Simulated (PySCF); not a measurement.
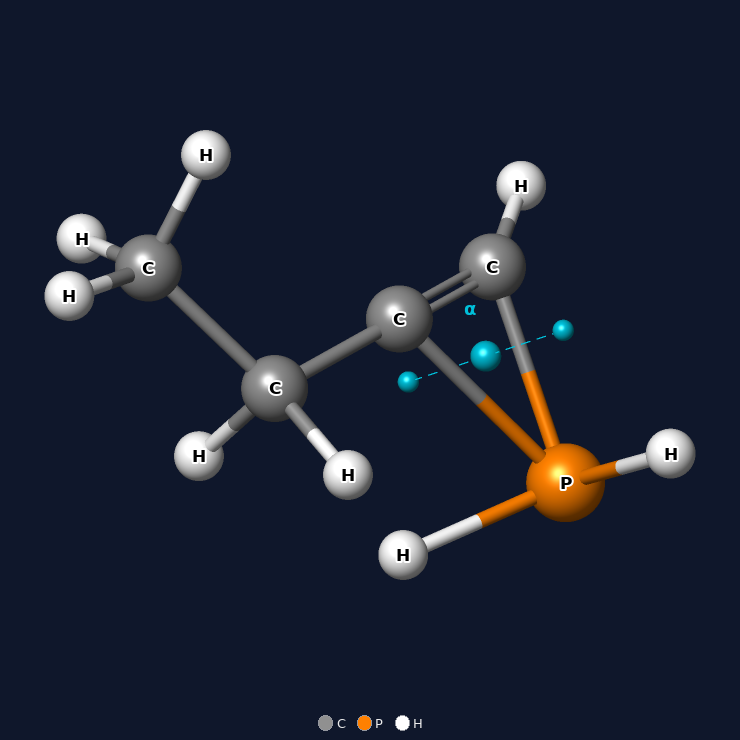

The small points mark where nucleus-independent chemical shifts (NICS) were computed: at the centre of each lettered ring and 1 Å above and below it. Charge +1, singlet. Geometry: a distorted geometry made from a computed GFN2-xTB structure, not a minimum. Properties computed with GIAO PBE0/pcSseg-1 NMR shielding, non-relativistic, gas phase (PySCF 2.14.0).

Give NICS(0), NICS(1) and the out-of-plane component NICS(1)zz for each ring (means of the two sides).

```
ring  members  NICS(0)  NICS(1)  NICS(1)zz
   α      C2P    −46.7     −9.1      −19.2
```

Values in ppm.

Run time: the PBE0/pcSseg-1 NMR shielding run behind this (13 atoms in its input) took 13 s of wall time on one thread of Arm Neoverse V2, with a peak memory of 0.62 GiB. The host was shared with other jobs, which can slow a run.
